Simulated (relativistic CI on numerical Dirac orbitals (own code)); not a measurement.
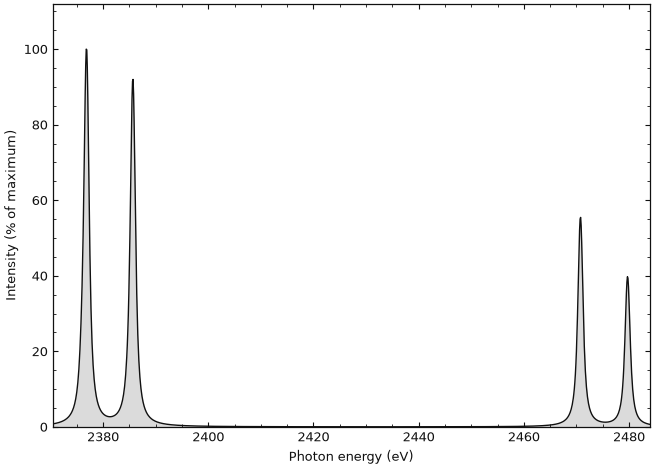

L₂,₃ X-ray absorption of Nb VI (Nb⁵⁺), [Kr], in a field of Oh symmetry with 10Dq = 72,750 cm⁻¹. Multiplet model: relativistic Dirac–Coulomb–Breit theory, one configuration a step, Slater integrals scaled by 1, 10 K, Voigt broadening (Lorentzian 0.96 eV, Gaussian 0.5 eV full widths), computed with a radial Dirac CI code.

Question: Give the peaks, the centroid and the ground-state spin.

Answer: The main maxima lie at 2376.8 eV (100), 2385.7 eV (92), 2470.8 eV (55) and 2479.7 eV (40), heights in % of the largest; the centroid is at 2411.3 eV. The lower edge holds 0.68 of the intensity (branching ratio, edges parted at 2428 eV), and the core spin-orbit splitting of the orbitals is 97.7 eV. The ground state has S = 0.00.

Limits of the model: free-ion energies, so absolute edge positions are off by a few eV from solids.
